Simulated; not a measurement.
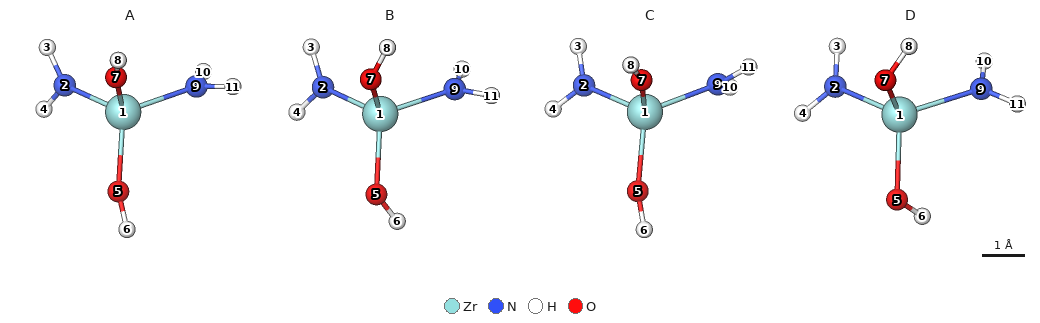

4 geometries from one relaxation of ZrN2H6O2, in shuffled order. A ball-and-stick model, seen from a free direction.

The run prepares the start of a later molecular dynamics calculation, from a guessed geometry.

Theory: RKS BHLYP-D4/def2-SVP. Set-up: no spin polarisation; force threshold 0.02 eV/Å; at most 40 steps.

Order the frames from highest to lowest energy.

Answer. D, B, A, C. They are steps 0, 3, 6, 18, at +1.767 eV, +0.194 eV, +0.020 eV relative to the last. H11 moves most after the best rigid fit: 0.93 Å. By element the largest moves are H 0.93 Å, O 0.44 Å, N 0.22 Å, Zr 0.18 Å. Near-neighbour distances that change, for instance: Zr1–N2 2.210 → 2.047 Å, Zr1–O5 2.070 → 1.933 Å, O5–H6 1.010 → 0.948 Å, N2–H3 1.060 → 1.011 Å. Bond angles that change, for instance: Zr1–O7–H8 109.5° → 166.5°, Zr1–O5–H6 109.5° → 165.1°, H10–N9–H11 120.0° → 108.2°. Among other motions, groups turn about Zr1–N9 by about 55°. The energy falls by 1.767 eV in 16 accepted moves (18 points after the start). Largest force component: 2.8 eV/Å at the start, 0.019 eV/Å at the end. The line search rejected the trial steps at points 8, 10 of the run, counted from 0. The forces were under the threshold at step 15 (counted from 0), but the run went on from there. The run took 2.2 min on 2 threads of Arm Neoverse N1, with other jobs on the host, peak memory 0.28 GiB.
